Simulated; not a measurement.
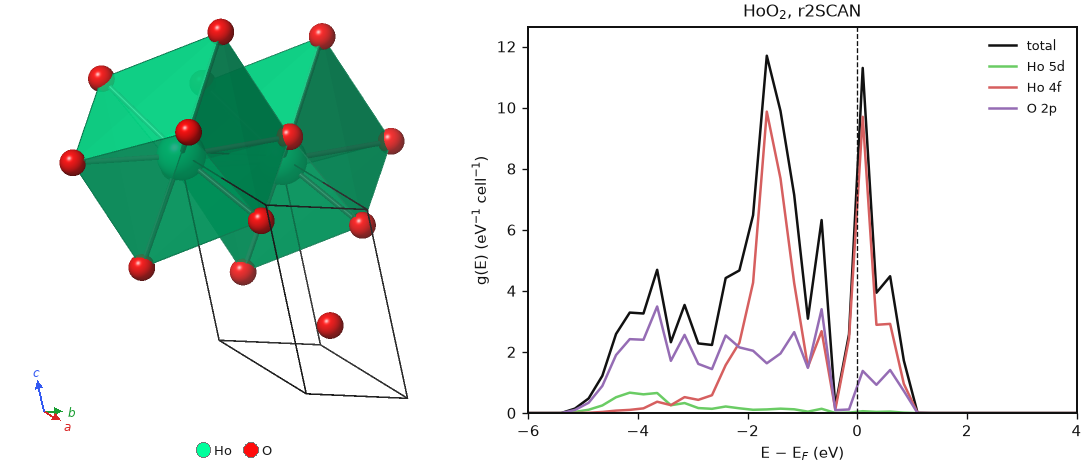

Density of states, beside the structure. Energies are counted from the Fermi level. The partial curves are projected on Löwdin-orthogonalised atomic shells.

The material is HoO2, space group P1 (No. 1), 3 atoms in the cell.

Computed with an electronic-structure code: DFT with r2SCAN, PAW plane waves, no spin polarisation, 6×6×6 k mesh, 500 eV cutoff, Fermi-Dirac smearing of 0.012 eV.

What is the density of states at the Fermi level?

It is a metal. The density of states at the Fermi level isn't well fixed here: it changes fast, and within 0.3 eV it runs from 1.2 to 11 per eV and cell.

Where is the centre of the Ho 4f band?

Over the range shown, the centre of the Ho 4f weight lies 1.0 eV below the Fermi level, and about 70 % of the shell is filled.

The open f shell carries no moment in this run, so this isn't likely the ground state. This magnetic state lies 1397 meV an atom above the lowest one found. The structure was built from a prototype or by substitution, so it need not be a known phase. The atoms aren't at rest in this cell (largest force 2.3 eV/Å), so the relaxed material can differ. The cell is at 6 GPa in this functional. Spin-orbit coupling is left out, which matters for Ho.

Cost: the run behind this (3 atoms in its input) took 67 s of wall time on one thread (processor not recorded). The program was a development build.
